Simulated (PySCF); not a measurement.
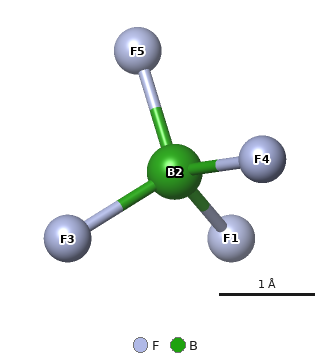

*The structure as given in the input (ball-and-stick view, seen at a tilt; atoms are numbered from 1 in the order of the input).*

BF$_{4}$ (charge −1): NMR shielding calculation

- system: BF$_{4}$, charge −1, SMILES F[B-](F)(F)F
- method: GIAO KT2/pcSseg-2 NMR shielding, non-relativistic, gas phase (PySCF 2.14.0)

The geometry comes from this level: PBE0-D3(BJ)/def2-SVP. Figures and captions count atoms from 1; the log counts them from 0 in places.

Output
```
coarse grid: 5432 points
cycle   1  E = -430.0538470844  dE =  4.624e-01  |g| = 1.304e+00  |ddm| = 1.437e+00
cycle   2  E = -429.5320230385  dE =  5.218e-01  |g| = 2.292e+00  |ddm| = 1.364e+00
cycle   3  E = -430.3032107821  dE = -7.712e-01  |g| = 3.741e-02  |ddm| = 9.045e-01
cycle   4  E = -430.3034234782  dE = -2.127e-04  |g| = 1.860e-02  |ddm| = 3.425e-02
cycle   5  E = -430.3034813240  dE = -5.785e-05  |g| = 4.627e-03  |ddm| = 1.521e-02
cycle   6  E = -430.3034846605  dE = -3.336e-06  |g| = 3.650e-04  |ddm| = 2.603e-03
final grid: 57624 points
cycle   7  E = -430.2787498941  dE = -3.766e-04  |g| = 4.495e-02  |ddm| = 8.643e-02
cycle   8  E = -430.2782938287  dE =  4.561e-04  |g| = 7.256e-02  |ddm| = 4.112e-02
cycle   9  E = -430.2790239439  dE = -7.301e-04  |g| = 1.352e-03  |ddm| = 2.577e-02
cycle  10  E = -430.2790241611  dE = -2.172e-07  |g| = 2.100e-04  |ddm| = 7.071e-04
cycle  11  E = -430.2790241662  dE = -5.172e-09  |g| = 1.474e-04  |ddm| = 2.142e-04
cycle  12  E = -430.2790241692  dE = -2.982e-09  |g| = 4.955e-05  |ddm| = 7.172e-05
cycle  13  E = -430.2790241696  dE = -3.793e-10  |g| = 2.700e-06  |ddm| = 2.446e-05
```

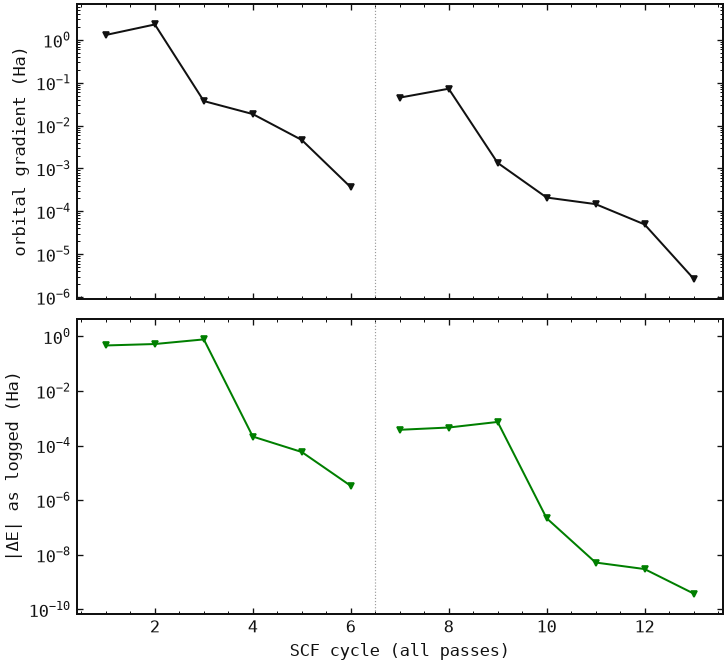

*Convergence of the self-consistent field: orbital gradient and size of the energy change against the SCF cycle. The dotted line marks the change from a coarse to the final integration grid.*

The first 6 cycles use a coarse grid, the final grid takes over at cycle 7, and the field converges after 13 cycles in all.

```
converged SCF energy = -430.2790241696

GIAO shielding tensors (ppm)
atom      isotropic    diamagn.    paramagn.     s11        s22        s33       span
  0 F      342.439     472.394    -129.955    313.681    313.686    399.950     86.269
  1 B       99.660     186.490     -86.830     99.655     99.660     99.665      0.010
  2 F      342.475     472.394    -129.919    313.685    313.705    400.035     86.350
  3 F      342.453     472.395    -129.941    313.675    313.692    399.994     86.319
  4 F      342.439     472.396    -129.956    313.653    313.679    399.986     86.332
```

This output came from the following input.

Input
```
{"job": {"kind": "nmr", "xc": "KT2", "basis": "pcSseg-2", "pop": false}, "charge": -1, "multiplicity": 1}
F      0.874491     0.557053    -0.945881
B     -0.000027    -0.000130    -0.000091
F     -0.839895    -0.931773    -0.630394
F      0.743606    -0.642509     1.002196
F     -0.778164     1.017319     0.573941
```

The first line tells a small driver script what to run in PySCF; the rest is the geometry in Å.

Key numbers

| quantity | value |
| --- | --- |
| outcome | converged |
| total energy | −430.279024 hartree |
| HOMO | −2.75 eV |
| LUMO | 6.24 eV |
| isotropic shielding, F | 342.4 ppm |
| isotropic shielding, B | 99.7 ppm |
| hardware | 4 threads of Arm Neoverse V1, 24 GiB of memory available, shared host |
| wall time | 5.4 s (CPU time 11 s) |
| peak memory | 0.93 GiB |
